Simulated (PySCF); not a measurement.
GaHF: single-point calculation

System: GaHF, multiplicity 2.
Method: UKS-based PBE0, Ga def2-TZVP, H def2-TZVP, F def2-TZVP; non-relativistic Hamiltonian; density fitting (PySCF 2.14.0).

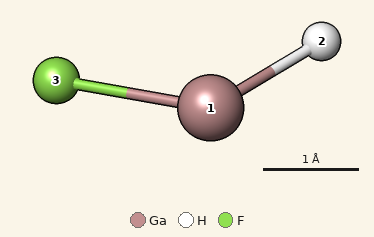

*The input geometry (ball-and-stick view, seen at an oblique angle; atoms are numbered from 1 in the order of the input). Sticks mark near contacts.*

Bond lengths as drawn: F–Ga 1.88 Å and Ga–H 1.56 Å.

**Input file**
```python
from pyscf import gto, scf, dft
mol = gto.M(atom='''
Ga     0.000000     0.000000     0.000000
H     -1.277900     0.000000     0.894800
F      1.540000     0.000000     1.078300''',
    basis={'Ga': 'def2-TZVP', 'H': 'def2-TZVP', 'F': 'def2-TZVP'},
    charge=0, spin=1)
mf = dft.UKS(mol, xc='PBE0')
mf.grids.atom_grid = (50, 194)
aux = {'Ga': 'def2-universal-JKFIT', 'H': 'def2-universal-JKFIT', 'F': 'def2-universal-JKFIT'}
mf = mf.density_fit(auxbasis=aux)
mf.conv_tol = 1e-08
mf.diis_space = 10
mf.max_cycle = 60
mf.init_guess = 'minao'
mf.verbose = 4
mf.kernel()
```

The script is an equivalent of the set-up of the self-consistent field. The run itself was carried out by a driver, which started from the orbitals of the step before it where there was one and computed the further properties.

Run as:
```bash
OMP_NUM_THREADS=2 python axn.py task.json out
```

**The program's output**
```
init E= -2024.34333347609
  alpha nocc = 21  HOMO = -0.172652117453232  LUMO = -0.0625225118619189
  beta  nocc = 20  HOMO = -0.39648782170778  LUMO = -0.172652117453232
cycle= 1 E= -2024.85244539159  delta_E= -0.509  |g|= 0.677  |ddm|= 1.02
  alpha nocc = 21  HOMO = -0.153431025714772  LUMO = -0.0644277558462534
  beta  nocc = 20  HOMO = -0.180557777522153  LUMO = -0.125059982672761
  HOMO = -0.153431025715  LUMO = -0.125059982673  gap/eV = 0.77202
cycle= 2 E= -2023.62703962346  delta_E= 1.23  |g|= 1.95  |ddm|= 1.23
  alpha nocc = 21  HOMO = -0.243534170231534  LUMO = -0.0590908294864576
  beta  nocc = 20  HOMO = -0.379632431246553  LUMO = -0.138926352999555
  HOMO = -0.243534170232  LUMO = -0.138926353  gap/eV = 2.84652
cycle= 3 E= -2024.96273781515  delta_E= -1.34  |g|= 0.285  |ddm|= 0.991
  alpha nocc = 21  HOMO = -0.242187469352274  LUMO = -0.0543322388762562
  beta  nocc = 20  HOMO = -0.34585584233509  LUMO = -0.129178130114482
  HOMO = -0.242187469352  LUMO = -0.129178130114  gap/eV = 3.07514
cycle= 4 E= -2024.98074064496  delta_E= -0.018  |g|= 0.0914  |ddm|= 0.171
  alpha nocc = 21  HOMO = -0.249483070286097  LUMO = -0.0560220932126398
  beta  nocc = 20  HOMO = -0.35577407203794  LUMO = -0.127520106419638
  HOMO = -0.249483070286  LUMO = -0.12752010642  gap/eV = 3.31878
cycle= 5 E= -2024.98251683219  delta_E= -0.00178  |g|= 0.0179  |ddm|= 0.048
  alpha nocc = 21  HOMO = -0.24800017635728  LUMO = -0.0543336813551818
  beta  nocc = 20  HOMO = -0.359319352634308  LUMO = -0.12398449582119
  HOMO = -0.248000176357  LUMO = -0.123984495821  gap/eV = 3.37464
cycle= 6 E= -2024.98267526935  delta_E= -0.000158  |g|= 0.0015  |ddm|= 0.0151
  alpha nocc = 21  HOMO = -0.24825949004309  LUMO = -0.0544037564448203
  beta  nocc = 20  HOMO = -0.35960965987153  LUMO = -0.123753752451165
  HOMO = -0.248259490043  LUMO = -0.123753752451  gap/eV = 3.38797
cycle= 7 E= -2024.98267936539  delta_E= -4.1e-06  |g|= 0.000765  |ddm|= 0.00423
  alpha nocc = 21  HOMO = -0.248347275407767  LUMO = -0.0544436736632861
  beta  nocc = 20  HOMO = -0.359538923130463  LUMO = -0.123744318782634
  HOMO = -0.248347275408  LUMO = -0.123744318783  gap/eV = 3.39062
cycle= 8 E= -2024.98267984529  delta_E= -4.8e-07  |g|= 0.000223  |ddm|= 0.00158
  alpha nocc = 21  HOMO = -0.248326237471943  LUMO = -0.0544319366161545
  beta  nocc = 20  HOMO = -0.359508080957592  LUMO = -0.123723606251168
  HOMO = -0.248326237472  LUMO = -0.123723606251  gap/eV = 3.39061
cycle= 9 E= -2024.98267989925  delta_E= -5.4e-08  |g|= 6.04e-05  |ddm|= 0.000416
  alpha nocc = 21  HOMO = -0.248326240915148  LUMO = -0.0544316259958961
  beta  nocc = 20  HOMO = -0.359510288799974  LUMO = -0.123731364378735
  HOMO = -0.248326240915  LUMO = -0.123731364379  gap/eV = 3.39040
cycle= 10 E= -2024.98267990513  delta_E= -5.88e-09  |g|= 1.98e-05  |ddm|= 0.000176
  alpha nocc = 21  HOMO = -0.248325855409995  LUMO = -0.0544312659014352
  beta  nocc = 20  HOMO = -0.359518719969942  LUMO = -0.123732912682833
  HOMO = -0.24832585541  LUMO = -0.123732912683  gap/eV = 3.39035
```

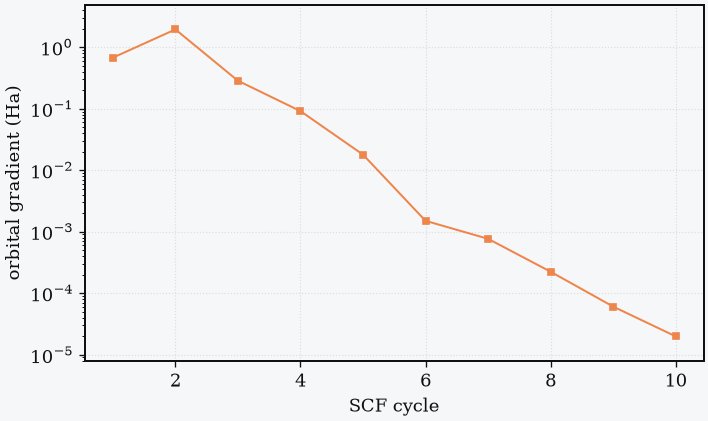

*Convergence of the self-consistent field: orbital gradient against the SCF cycle.*

The residual comes down, with one marked jump up, by a factor of about 3, at step 2.

```
Extra cycle  E= -2024.98267990526  delta_E= -1.25e-10  |g|= 2.86e-05  |ddm|= 3.81e-05
converged SCF energy = -2024.98267990526  <S^2> = 0.75480438  2S+1 = 2.0047986
```

**Summary**

- outcome: converged
- SCF energy: −2024.982680 hartree
- hardware: 2 threads of Arm Neoverse V1, 24 GiB of memory available, shared host
- wall time: 4.4 s (CPU time 7.8 s)
- peak memory: 0.3 GiB
